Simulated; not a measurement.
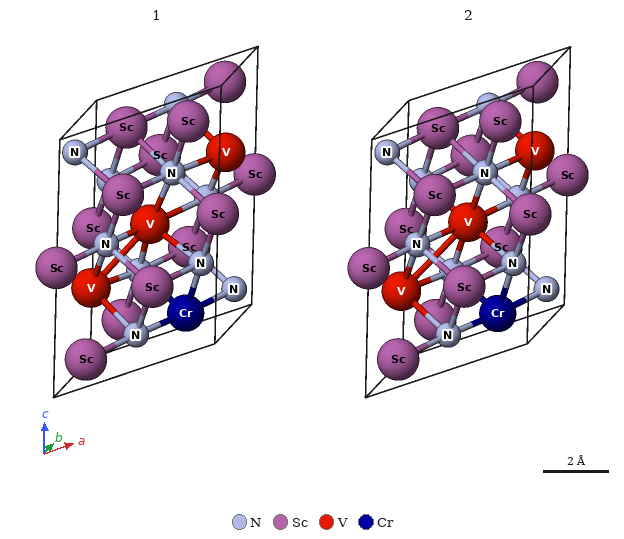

Two geometries of solid Sc₆V₃CrN₁₀ (a generated structure, set up in P1) (coarse preliminary run), drawn at one scale. One is the start of a relaxation, the other its converged end. The picture is a ball-and-stick view of the cell of the calculation (origin shifted), seen slightly off an axis.

Level of theory: DFT PBE, scalar-relativistic, plane waves, PAW. Set-up: plane-wave cutoff 420 eV; k-point mesh 4 × 4 × 3; occupations gaussian; smearing width 0.1 eV; collinear spin; cell and atoms relaxed; force threshold 0.04 eV/Å; at most 25 steps.

**Which one is relaxed?**

Structure 1 is the relaxed one. Case: elements placed on the rock salt lattice at random, relaxed further on a centred mesh. Over 10 accepted moves (14 points after the start) the energy falls by 5.1 meV per atom. The largest force component goes from 0.11 to 0.031 eV/Å. Pressure: −0.24 GPa at the start and 0.00 GPa at the end. The line search rejected the trial steps at points 3, 5, 12 of the run. The SCF was repeated once at an unchanged geometry on a basis and grid sized afresh for the cell, which shifted the energy by less than 0.05 meV per atom at most. The largest move relative to the cell is that of a V atom, 0.20 Å along −a. By element the largest moves are V 0.20 Å, Sc 0.09 Å, N 0.07 Å, Cr 0.02 Å. The drawn cell changes as follows: a 5.325 → 5.317 Å (−0.2 %), b 5.326 → 5.340 Å (+0.3 %), c 8.118 → 8.117 Å (0.0 %), α 83.7° → 83.6°, γ 70.5° → 70.6°; the volume changes by +0.1 %. Near-neighbour distances that change, for instance: V–V 3.033 → 2.745 Å, V–V 2.992 → 2.714 Å, V–V 3.026 → 3.238 Å, V–V 3.053 → 3.254 Å. Among the angles between lasting bonds that change: V–N–V 90.6° → 83.8°, V–N–V 92.3° → 86.2°, V–N–V 91.0° → 84.8°. The space group stays P1 (No. 1). The program noted that the starting moments weren't kept. Cost: 8.5 min on 4 threads of Intel(R) Xeon(R) 6975P-C (Granite Rapids), with other jobs on the host, peak memory 1.7 GiB.
